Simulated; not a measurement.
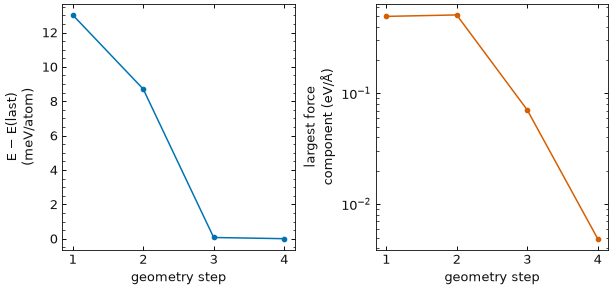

(Drawn from a calculation with the program.)

History of a geometry optimisation. The volume is held, while cell shape and atoms may move. A closing SCF on a freshly chosen basis isn't drawn.

```
crystal:
  lattice:
    - [3.8787989401, 0.0, 0.0]
    - [-1.93939947, 3.3591384183, 0.0]
    - [0.0, 0.0, 10.2155803925]
  atoms:
    - { symbol: Pa, position: [0.3333333333, 0.6666666667, 0.14911414], spin: 0.05 }
    - { symbol: Pa, position: [0.6666666667, 0.3333333333, 0.85088586], spin: 0.05 }
    - { symbol: S, position: [0.0, 0.0, 0.0] }
    - { symbol: S, position: [0.3333333333, 0.6666666667, 0.7075083486] }
    - { symbol: S, position: [0.6666666667, 0.3333333333, 0.2924916514] }
basis:
  ecutwfc: 420
  ecutrho_ratio: 4
kpoints:
  mp_grid: { grid: [8, 8, 4] }
hamiltonian:
  xc: pbe
scf:
  occupations: { method: gaussian, width: 0.05 }
output:
  forces: true
  stress: true
  eigenvalues: true
  populations: true
magnetization:
  spin_polarized: true
relax:
  f_tol: 0.04
  max_steps: 40
  cell: { stress_tol: 0.4, fix: [volume] }
```

> How did the optimisation end?

The optimisation met its thresholds at geometry 4, counting the start as the first. The energy fell by about 13 meV/atom from the first step to the last. The largest force component goes from about 0.49 eV/Å at the start to 5 × 10⁻³ eV/Å at the end. The cell changes shape at fixed volume (not drawn): a, b and c change by +1 %, +1 % and −3 %.

Time and hardware: the PBE fixed-volume relaxation behind this (5 atoms in its input) took 52 s of wall time on 4 threads (processor not recorded). The program was a development build.
